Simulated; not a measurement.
# C13O slab: levels of theory

Aim: for C13O slab, compare levels of theory; the runs are relaxing the atoms and phonons.

Method: DFT PBE+D3(BJ), scalar-relativistic, plane waves, PAW, and further levels as typed in the inputs.

### Step 1. The structure to begin with

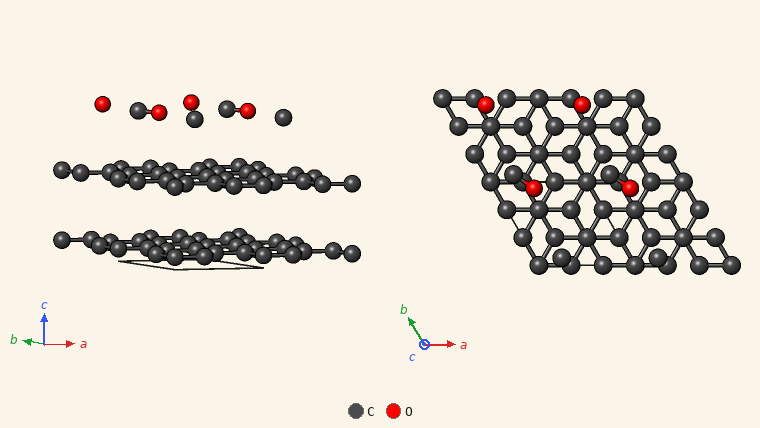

The starting structure, seen from the side (left, normal up) and from above (right) (carbon dark grey, oxygen red). 2×2×1 cells are drawn. Atoms on the faces are drawn again on the opposite ones.

As a file:

```cif
data_structure
_symmetry_space_group_name_H-M 'P1'
_symmetry_Int_Tables_number 1
_cell_length_a 4.2608
_cell_length_b 4.2608
_cell_length_c 21.3500
_cell_angle_alpha 90.000
_cell_angle_beta 90.000
_cell_angle_gamma 120.000
_cell_volume 335.68
loop_
_atom_site_label
_atom_site_type_symbol
_atom_site_symmetry_multiplicity
_atom_site_Wyckoff_symbol
_atom_site_fract_x
_atom_site_fract_y
_atom_site_fract_z
_atom_site_occupancy
C1 C 1 a 0.00000 0.00000 0.57845 1
C2 C 1 a 0.66667 0.00000 0.57845 1
C3 C 1 a 0.00000 0.00000 0.42155 1
C4 C 1 a 0.00000 0.33333 0.42155 1
C5 C 1 a 0.33333 0.66667 0.57845 1
C6 C 1 a 0.00000 0.66667 0.57845 1
C7 C 1 a 0.33333 0.66667 0.42155 1
C8 C 1 a 0.33333 0.00000 0.42155 1
C9 C 1 a 0.66667 0.33333 0.57845 1
C10 C 1 a 0.33333 0.33333 0.57845 1
C11 C 1 a 0.66667 0.33333 0.42155 1
C12 C 1 a 0.66667 0.66667 0.42155 1
C13 C 1 a 0.91076 0.19241 0.72740 1
O1 O 1 a 0.07724 0.48780 0.72600 1
```

### Step 2. Relaxing the atoms: C13O slab, no spin

File input.yaml:

```yaml
crystal:
  lattice:
    - [3.69, 2.1304224933, 0.0]
    - [-3.69, 2.1304224933, 0.0]
    - [0.0, 0.0, 21.35]
  atoms:
    - { symbol: C, position: [0.0, 0.0, 0.5784543326] }
    - { symbol: C, position: [0.3333333333, 0.3333333333, 0.5784543326] }
    - { symbol: C, position: [0.0, 0.0, 0.4215456674] }
    - { symbol: C, position: [0.3333333333, 0.0, 0.4215456674] }
    - { symbol: C, position: [0.3333333333, 0.6666666667, 0.5784543326] }
    - { symbol: C, position: [0.6666666667, 1.0, 0.5784543326] }
    - { symbol: C, position: [0.3333333333, 0.6666666667, 0.4215456674] }
    - { symbol: C, position: [0.6666666667, 0.6666666667, 0.4215456674] }
    - { symbol: C, position: [0.6666666667, 0.3333333333, 0.5784543326] }
    - { symbol: C, position: [1.0, 0.6666666667, 0.5784543326] }
    - { symbol: C, position: [0.6666666667, 0.3333333333, 0.4215456674] }
    - { symbol: C, position: [1.0, 0.3333333333, 0.4215456674] }
    - { symbol: C, position: [0.2816482473, 0.0892363232, 0.7274004684] }
    - { symbol: O, position: [0.4105691057, -0.0772357724, 0.7259953162] }
scf:
  occupations: { method: gaussian, width: 0.05 }
output:
  forces: true
  write_density: true
  write_potential: true
  elf: true
  volumetric_format: npy
hamiltonian:
  xc: pbe
  dispersion: d3bj
kpoints:
  mp_grid: { grid: [6, 6, 1] }
efield:
  axis: 3
  dipole_correction: true
relax:
  f_tol: 0.004
  max_steps: 50
  constraints: [{ sites: [0, 1, 2, 3, 4, 5, 6, 7, 8, 9, 10, 11] }]
```

The run is started by

```bash
$ dft run input.yaml --threads 8 --pin off --max-ram 12288MiB --backend cpu --events-out ev --progress --plain --runs-dir out
```

What it wrote:

```text
Warning: RAYON_NUM_THREADS=8 ignored (pool sized by the plan → 8); use --threads N
Engine: dft, aarch64-unknown-linux-gnu
Pseudopotentials: kind: paw
Pseudopotential: C, paw, valence charge 4, recommended cutoff 420 eV (normal), C.paw
Pseudopotential: O, paw, valence charge 6, recommended cutoff 420 eV (normal), O.paw
Functional definition: PBE
  parameter kappa = 0.804
  parameter beta = 0.06672455060314922
  exchange = pbe_x(kappa = kappa, mu = beta*pi^2/3)
  correlation = pbe_c(beta = beta)
Crystal: 14 atoms, lattice volume = 335.676 Å³
Basis set: ecut = 420 eV, 6545 PW (Γ), exchange–correlation on 60×60×288 points (8 copies of the dense FFT grid, shifted against one another)
Bands: 43, of which v1, the nominal top of the filled ones, is band 29 counted from 1 (28 counted from 0)
Symmetry: 1 space group operations
Space group: P1 (ITA 1), of the structure as read, at distance tolerance 6.9e-5 Å
k-points: 20 of 36 (time reversal used)
Non-local potential: C, projectors of the file, l = 0: 2, l = 1: 2, l = 2: 1
Non-local potential: O, projectors of the file, l = 0: 2, l = 1: 2, l = 2: 1
PAW form: soft (Blöchl's): semilocal exchange-correlation on the pseudo side does not see the compensation charge
PAW one-centre angular grid: C, 110 points (default); XC on 64 Gauss nodes
PAW one-centre angular grid: O, 110 points (default); XC on 64 Gauss nodes
Initial density: superposition of atomic densities (neutral atoms: chi_scale 0, normalization atom), corrected by the library's trained network
Initial wavefunctions: pseudopotential atomic-orbital guess
Functional: x = pbe(κ = 0.804, μ = 0.2195149727645171), c = pbe(β = 0.06672455060314922)
SCF iter   1: F=—  HF=-3829.299895 eV  |F-HF|=—  |Δ(HF+E_count)|=         —  Δρ=4.02e-3  dr2=1.09e-1  ethr=1.77e-3  p=-0.072 e·Å  D=-3.87e-2 V/Å  ΔV_dip=0.83 eV  dr2_dipole=2.54e-2  V_vac-E_F(+/−)=5.26/4.43 eV  ⟨swp⟩=14.5  Hψ=6385  notcnv=0  defer=52
efield: sawtooth ramp at fractional position 0.0245 (placed from the atoms, in the widest stretch of the axis that holds none; the zero of the levels goes with the place), width 0.1000; the density the first Hamiltonian is built on has a dipole p = -0.072 e·Å; the dipole correction subtracts the counter field D = -3.87e-2 V/Å, which shifts the + side's vacuum level by +0.83 eV against the − side's; the planar-averaged density in the ramp window peaks in size at 1.1e-4 e/Å³
preconditioner: auto → LDOS  [insulator: Δε(μ)=0.098 eV  Ē_g=14.113 eV  σ=0.050 eV  W_gap=0.84  n_scr=54 (ndim 8)  ℏωp=15.2 eV  f_vac=0.568  D(μ)=0.85/eV (n_scr^D=4)  ε∞_Penn≈2.2  β→1.0]
SCF iter   2: F=—  HF=-3829.342727 eV  |F-HF|=—  |Δ(HF+E_count)|=   4.28e-2  Δρ=7.51e-3  dr2=2.74e-1  ethr=1.88e-4  p=0.027 e·Å  D=1.44e-2 V/Å  ΔV_dip=-0.31 eV  dr2_dipole=3.60e-2  V_vac-E_F(+/−)=3.96/4.27 eV  ⟨swp⟩=3.1  Hψ=1795  notcnv=0  defer=172  recentre
preconditioner: auto → Resta (q_TF=auto, 2.036 Å⁻¹)  ε∞=2.2  [insulator: Δε(μ)=0.194 eV  Ē_g=13.922 eV  σ=0.050 eV  W_gap=0.99  n_scr=54 (ndim 8)  ℏωp=15.2 eV  f_vac=0.569  D(μ)=0.04/eV (n_scr^D=0)  ε∞_Penn≈2.2  vacuum switching on, ρ_ref=1.4e-2 e/Å³  β→0.5]
SCF iter   3: F=—  HF=-3829.286575 eV  |F-HF|=—  |Δ(HF+E_count)|=   5.62e-2  Δρ=1.34e-3  dr2=1.31e-2  ethr=1.88e-4  p=-0.025 e·Å  D=-1.36e-2 V/Å  ΔV_dip=0.29 eV  dr2_dipole=1.08e-3  V_vac-E_F(+/−)=4.63/4.34 eV  ⟨swp⟩=2.5  Hψ=1732  notcnv=0  defer=167
SCF iter   4: F=—  HF=-3829.289706 eV  |F-HF|=—  |Δ(HF+E_count)|=   3.13e-3  Δρ=1.49e-3  dr2=4.99e-2  ethr=2.26e-5  p=-0.034 e·Å  D=-1.84e-2 V/Å  ΔV_dip=0.39 eV  dr2_dipole=1.46e-2  V_vac-E_F(+/−)=4.63/4.23 eV  ⟨swp⟩=2.0  Hψ=1060  notcnv=0  defer=167  recentre
SCF iter   5: F=—  HF=-3829.286510 eV  |F-HF|=—  |Δ(HF+E_count)|=   3.20e-3  Δρ=2.69e-4  dr2=3.82e-4  ethr=2.26e-5  p=-0.016 e·Å  D=-8.84e-3 V/Å  ΔV_dip=0.19 eV  dr2_dipole=5.68e-5  V_vac-E_F(+/−)=4.45/4.26 eV  ⟨swp⟩=2.1  Hψ=883  notcnv=0  defer=167
SCF iter   6: F=—  HF=-3829.286359 eV  |F-HF|=—  |Δ(HF+E_count)|=   1.50e-4  Δρ=1.71e-4  dr2=6.84e-4  ethr=6.59e-7  p=-0.014 e·Å  D=-7.49e-3 V/Å  ΔV_dip=0.16 eV  dr2_dipole=1.55e-4  V_vac-E_F(+/−)=4.43/4.27 eV  ⟨swp⟩=2.1  Hψ=1342  notcnv=0  defer=173
SCF iter   7: F=—  HF=-3829.286335 eV  |F-HF|=—  |Δ(HF+E_count)|=   2.40e-5  Δρ=4.78e-5  dr2=7.72e-6  ethr=6.59e-7  p=-0.014 e·Å  D=-7.79e-3 V/Å  ΔV_dip=0.17 eV  dr2_dipole=2.98e-9  V_vac-E_F(+/−)=4.42/4.26 eV  ⟨swp⟩=1.1  Hψ=690  notcnv=0  defer=173
SCF iter   8: F=—  HF=-3829.286336 eV  |F-HF|=—  |Δ(HF+E_count)|=   7.48e-7  Δρ=2.19e-5  dr2=5.25e-6  ethr=1.33e-8  p=-0.014 e·Å  D=-7.73e-3 V/Å  ΔV_dip=0.17 eV  dr2_dipole=1.39e-6  V_vac-E_F(+/−)=4.42/4.26 eV  ⟨swp⟩=2.0  Hψ=1141  notcnv=0  defer=173
SCF iter   9: F=-3829.286337 eV  HF=-3829.286336 eV  |F-HF|=2.37e-7  |Δ(HF+E_count)|=   3.22e-7  Δρ=8.50e-6  dr2=1.55e-7  ethr=6.90e-10  p=-0.014 e·Å  D=-7.66e-3 V/Å  ΔV_dip=0.16 eV  dr2_dipole=1.45e-10  V_vac-E_F(+/−)=4.42/4.26 eV  ⟨swp⟩=8.4  Hψ=5525  notcnv=0
SCF 1 converged in 9 iterations: F = -3829.286337 eV  dr2 = 1.55e-7
relax step   1: F+E_penalty+E_count = -3829.28633669 eV  Δ(F+E_penalty+E_count) = +0.000e0 eV  max|allowed force component| = 5.497e0 eV/Å  Δτ_max = 0.0000 Å  (9 SCF iters, dr2 threshold 4.00e-7 eV, accepted)
[... from here on, the SCF cycles and remarks between the steps are left out, and one step in 2 is shown ...]
relax step   2: F+E_penalty+E_count = -3829.39003674 eV  Δ(F+E_penalty+E_count) = -1.037e-1 eV  max|allowed force component| = 1.448e0 eV/Å  Δτ_max = 0.1929 Å  (6 SCF iters, dr2 threshold 1.00e-4 eV, accepted)
relax step   4: F+E_penalty+E_count = -3829.40099433 eV  Δ(F+E_penalty+E_count) = -1.096e-2 eV  max|allowed force component| = 5.340e-2 eV/Å  Δτ_max = 0.0364 Å  (8 SCF iters, accepted)
relax step   6: F+E_penalty+E_count = -3829.39559738 eV  Δ(F+E_penalty+E_count) = +6.051e-3 eV  max|allowed force component| = 1.282e0 eV/Å  Δτ_max = 0.0863 Å  (6 SCF iters, dr2 threshold 3.75e-6 eV, rejected (line search))
relax step   8: F+E_penalty+E_count = -3829.40387054 eV  Δ(F+E_penalty+E_count) = -1.532e-3 eV  max|allowed force component| = 5.686e-2 eV/Å  Δτ_max = 0.0750 Å  (5 SCF iters, dr2 threshold 9.22e-6 eV, accepted)
relax step  10: F+E_penalty+E_count = -3829.40460082 eV  Δ(F+E_penalty+E_count) = -7.303e-4 eV  max|allowed force component| = 1.003e-2 eV/Å  Δτ_max = 0.0549 Å  (7 SCF iters, dr2 threshold 1.00e-7 eV, accepted)
relax step  12: F+E_penalty+E_count = -3829.40537801 eV  Δ(F+E_penalty+E_count) = -6.920e-4 eV  max|allowed force component| = 6.772e-3 eV/Å  Δτ_max = 0.0290 Å  (6 SCF iters, dr2 threshold 5.98e-6 eV, accepted)
relax step  14: F+E_penalty+E_count = -3829.40565720 eV  Δ(F+E_penalty+E_count) = -2.791e-4 eV  max|allowed force component| = 6.848e-3 eV/Å  Δτ_max = 0.0648 Å  (8 SCF iters, accepted)
relax step  16: F+E_penalty+E_count = -3829.40580809 eV  Δ(F+E_penalty+E_count) = -1.509e-4 eV  max|allowed force component| = 7.967e-3 eV/Å  Δτ_max = 0.0245 Å  (7 SCF iters, accepted)
relax step  18: F+E_penalty+E_count = -3829.40634961 eV  Δ(F+E_penalty+E_count) = -2.729e-4 eV  max|allowed force component| = 1.383e-1 eV/Å  Δτ_max = 0.0744 Å  (6 SCF iters, dr2 threshold 9.26e-6 eV, accepted)
relax step  20: F+E_penalty+E_count = -3829.40858211 eV  Δ(F+E_penalty+E_count) = -1.827e-3 eV  max|allowed force component| = 9.863e-2 eV/Å  Δτ_max = 0.1994 Å  (7 SCF iters, dr2 threshold 2.88e-5 eV, accepted)
relax step  22: F+E_penalty+E_count = -3829.41219534 eV  Δ(F+E_penalty+E_count) = -1.718e-3 eV  max|allowed force component| = 7.730e-2 eV/Å  Δτ_max = 0.1953 Å  (8 SCF iters, dr2 threshold 1.02e-6 eV, accepted)
relax step  24: F+E_penalty+E_count = -3829.41068544 eV  Δ(F+E_penalty+E_count) = +2.603e-3 eV  max|allowed force component| = 7.775e-1 eV/Å  Δτ_max = 0.1905 Å  (7 SCF iters, dr2 threshold 1.81e-5 eV, rejected (line search))
relax step  26: F+E_penalty+E_count = -3829.41404533 eV  Δ(F+E_penalty+E_count) = -7.571e-4 eV  max|allowed force component| = 2.703e-2 eV/Å  Δτ_max = 0.0455 Å  (7 SCF iters, accepted)
relax step  28: F+E_penalty+E_count = -3829.41510850 eV  Δ(F+E_penalty+E_count) = -4.821e-4 eV  max|allowed force component| = 6.740e-2 eV/Å  Δτ_max = 0.1469 Å  (8 SCF iters, dr2 threshold 2.44e-7 eV, accepted)
relax step  30: F+E_penalty+E_count = -3829.41510850 eV  Δ(F+E_penalty+E_count) = -2.018e-9 eV  max|allowed force component| = 6.736e-2 eV/Å  Δτ_max = 0.0000 Å  (8 SCF iters, accepted)
relax step  32: F+E_penalty+E_count = -3829.41520561 eV  Δ(F+E_penalty+E_count) = -9.711e-5 eV  max|allowed force component| = 3.825e-2 eV/Å  Δτ_max = 0.0347 Å  (7 SCF iters, accepted)
relax step  34: F+E_penalty+E_count = -3829.41523170 eV  Δ(F+E_penalty+E_count) = -1.354e-6 eV  max|allowed force component| = 7.070e-3 eV/Å  Δτ_max = 0.0057 Å  (7 SCF iters, accepted)
relax step  36: F+E_penalty+E_count = -3829.41523445 eV  Δ(F+E_penalty+E_count) = -7.630e-7 eV  max|allowed force component| = 1.881e-3 eV/Å  Δτ_max = 0.0029 Å  (6 SCF iters, accepted)
relax step  37: F+E_penalty+E_count = -3829.41523503 eV  Δ(F+E_penalty+E_count) = -5.765e-7 eV  max|allowed force component| = 3.211e-3 eV/Å  Δτ_max = 0.0051 Å  (6 SCF iters, accepted)
NSCF: frozen V_eff on 20 k-points
[... 1 line left out ...]
WARN: The output density's exchange-correlation potential varies sharply where the density is thin. Do not read a vacuum level from v_tot or v_xc, or from such a field of the output density. On a cell that repeats whose density bears no net charge and no dipole along the vacuum's axis use v_es (v_loc + v_h of the components); under efield.dipole_correction with no amplitude use v_es + v_field, which holds any external_charges[].barrier, or the levels of the report's work_function block, which leave it out; under a non-zero efield.amplitude the vacuum is tilted and has no level; on a cell that repeats and bears such a dipole with no correction it is tilted too, and efield.dipole_correction with no amplitude gives each side of its ramp a level where efield: is served; in a cell that repeats whose density bears a net charge (total_charge, or a fill off its count) it is curved and has none; of a slab under crystal.periodic whose density bears no net charge use v_es, which has a level on each side, short of where the two are joined; of another it falls or rises all the way out and has none; of a slab beside external_charges read slab_vacuum_level instead, which it has where they leave it neutral. The grid or the basis barely resolves most such structure, and the values can differ between equally converged runs; as a rule a tighter scf.convergence.dr2_threshold does not remove it. Where the density itself ripples (under the LDA too) a higher basis.ecutwfc lessens it. The files hold the spikes' plane waves up to the density's cutoff. Files: v_tot_of_output_density and the like, and their columns of v_z.tsv (output.write_potential); v_xc_of_output_density and the like, and their columns of v_comp_z.tsv (output.write_potential_components). Measured: with its Gaussian average of σ = 0.25 Å subtracted twice, the exchange-correlation potential is over 0.1 eV at 121 of the grid points where the equally averaged density (valence and model cores) is under 1e-3 e/Å³, and 0.386 eV at the most among them, at an averaged density of 9.9e-4 e/Å³. The input density's (outcome.potential() and, of a run that writes arrays, v_tot and v_xc) is over 0.1 eV, so measured, at 104 points of its own thin density, 0.387 eV at the most. See output.write_potential in the manual, Limitations
SCF converged after 6 iterations
Free energy (F): -3829.415235 eV
Harris-Foulkes:  -3829.415235 eV  (|F-HF|=3.86e-10)
Internal energy: -3829.412167 eV  (E = F + TS)
E sigma→0 (E₀):  -3829.413701 eV
Entropy (-TS):   -0.003068 eV (-0.219 meV/atom)
Fermi energy:    -0.139789 eV
Dipole field:    D = -0.002547 V/Å  (p = -0.004725 e·Å, saw-weighted, corrected)
Work function:   Φ+ = 4.3129 eV   Φ− = 4.2585 eV
Levels:          The Fermi level and band energies are counted from a zero that moves with the ramp; work functions are not
--- Per-component energies (eV) ---
  E_band       = -555.333843
  E_kinetic    = 1346.314644
  E_local      = -27538.514828  (includes V_loc(G=0)·N_el)
  E_nonlocal   = 406.042291
  E_hartree    = 13107.786513
  E_xc         = -693.860851
  E_vxc        = -861.151663  (∫ρ·V_xc dr)
  E_paw        = -1449.008089  (= ΣΔE_a)
  E_vpaw       = -123.495980  (= ΣTr[D̂ρ^β])
  E_aug_tail   = 0.002534  (compensation charges beyond the density's cutoff)
  E_efield     = 0.000006  (sawtooth field / dipole correction)
  E_vefield    = -0.103193  (∫n·V_field dr)
  E_ewald      = 10993.453057
  E_disp       = -1.627443  (pairwise vdW)
  E_smearing   = -0.003068  (= −TS)
  E_closure    = -0.000000  (closes the sum)
  Σ components = -3829.415235   (vs F -3829.415235, Δ=0.00e0)
--- Forces (eV/Å), atoms counted from 1 ---
  atom   1  C     -0.00178811    -0.00018065    -0.02767894
  atom   2  C      0.00048101     0.00873333     0.00650023
  atom   3  C     -0.00016658     0.00005090     0.01596768
  atom   4  C      0.00056325     0.00065829    -0.01627635
  atom   5  C     -0.00423135    -0.00700299    -0.01136285
  atom   6  C     -0.01306253     0.00481356     0.02196768
  atom   7  C     -0.00008236    -0.00020355     0.01638221
  atom   8  C      0.00028866    -0.00070595    -0.01612821
  atom   9  C      0.00626926     0.00692227    -0.01044614
  atom  10  C      0.01235347    -0.01337512     0.02204705
  atom  11  C      0.00020244     0.00004654     0.01635664
  atom  12  C     -0.00086182     0.00014196    -0.01719691
  atom  13  C     -0.00318178     0.00003150    -0.00229986
  atom  14  O      0.00321050     0.00004422     0.00215397
  max |Σ_I F_I| component: 2.57e-5 eV/Å
--- Band table (eV; the first three rows and the last of 20) ---
[... 4 lines left out ...]
--- Relaxed structure (37 steps of the walk, 29 accepted, 0 SCFs on fresh bases) ---
  F+E_penalty+E_count = -3829.41523503 eV   max|allowed force component| = 3.211e-3 eV/Å
  atoms:
    - { symbol: C, position: [0.0, 0.0, 0.5784543326] }
    - { symbol: C, position: [0.33333333330000003, 0.33333333330000003, 0.5784543326] }
    - { symbol: C, position: [0.0, 0.0, 0.4215456674] }
    - { symbol: C, position: [0.33333333330000003, 0.0, 0.4215456674] }
    - { symbol: C, position: [0.33333333330000003, 0.6666666667, 0.5784543326] }
    - { symbol: C, position: [0.6666666667, 1.0, 0.5784543326] }
    - { symbol: C, position: [0.33333333330000003, 0.6666666667, 0.4215456674] }
    - { symbol: C, position: [0.6666666667, 0.6666666667, 0.4215456674] }
    - { symbol: C, position: [0.6666666667, 0.33333333330000003, 0.5784543326] }
    - { symbol: C, position: [1.0, 0.6666666667, 0.5784543326] }
    - { symbol: C, position: [0.6666666667, 0.33333333330000003, 0.4215456674] }
    - { symbol: C, position: [1.0000000000000002, 0.3333333333, 0.4215456674] }
    - { symbol: C, position: [0.07321035413516862, 0.2618545815666507, 0.7252454307273997] }
    - { symbol: O, position: [0.20325303156910418, 0.13102742347916535, 0.7534668406923731] }
```

Run time: 73 s. Hardware: 8 threads of Arm Neoverse V2, shared host; peak memory 1 GiB.

Step by step:

```
step  E - E(step 1) (eV/cell)  largest force component (eV/Å)
   1                   0.0000                          5.4966
   2                  -0.1037                          1.4476
   3                   0.0992                          5.6814
   4                  -0.1147                          0.0534
   5                  -0.1153                          0.2450
   6                  -0.1093                          1.2817
   7                  -0.1160                          0.1534
   8                  -0.1175                          0.0569
   9                  -0.1090                          1.3491
  10                  -0.1183                          0.0100
  11                  -0.1183                          0.3094
  12                  -0.1190                          0.0068
  13                  -0.1190                          0.0066
  14                  -0.1193                          0.0068
  15                  -0.1176                          0.5581
  16                  -0.1195                          0.0080
  17                  -0.1197                          0.0962
  18                  -0.1200                          0.1383
  19                  -0.1204                          0.1697
  20                  -0.1222                          0.0986
  21                  -0.1241                          0.0562
  22                  -0.1259                          0.0773
  23                  -0.1270                          0.1345
  24                  -0.1243                          0.7775
  25                  -0.1253                          0.6088
  26                  -0.1277                          0.0270
  27                  -0.1283                          0.0624
  28                  -0.1288                          0.0674
  29                  -0.1287                          0.1219
  30                  -0.1288                          0.0674
  31                  -0.1287                          0.1214
  32                  -0.1289                          0.0382
  33                  -0.1289                          0.0110
  34                  -0.1289                          0.0071
  35                  -0.1289                          0.0063
  36                  -0.1289                          0.0019
  37                  -0.1289                          0.0032
```

Step 1 is the start. Steps 3, 6, 9, 15, 24, 25, 29, 31 were tried and not accepted.

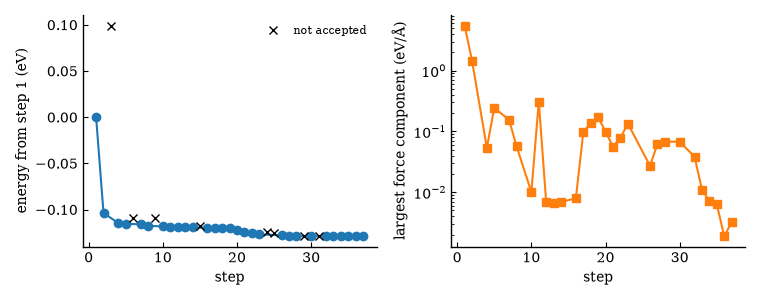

Energy and largest force along the relaxation.

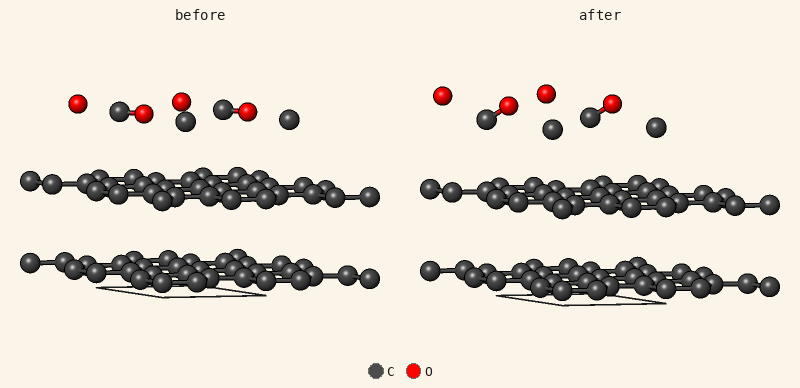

The structure before (left) and after (right) the relaxation, drawn at the same scale.

The cell repeats along c, and a dipole correction in the vacuum removes the field between the copies.

Atoms 1, 2, 3, 4, 5, 6, 7, 8, 9, 10, 11, 12 (counted from 1; the input counts from 0) are held at their places.

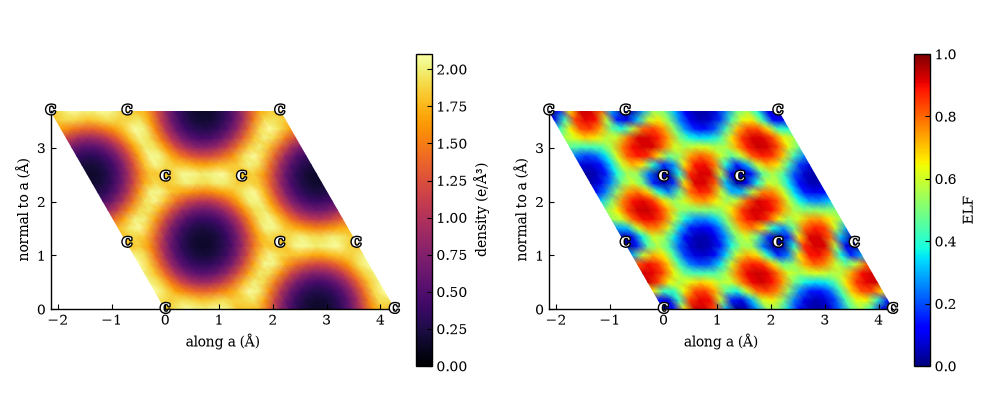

Density (left) and ELF (right) in a lattice plane of the grid's cell (edges 4.26 and 4.26 Å, at 0.422 of the third edge), which holds C. Only atoms in the plane are labelled. Both are smooth fields of the valence electrons: close to the nuclei they are not physical.

The highest ELF values outside the cores: 1.00 beside C, off the lines to its neighbours, 0.8 Å from C; 0.94 on the C–C line, 0.7 Å from C; 0.91 beside O, off the lines to its neighbours, 0.6 Å from O.

[end of part 1 of 3]
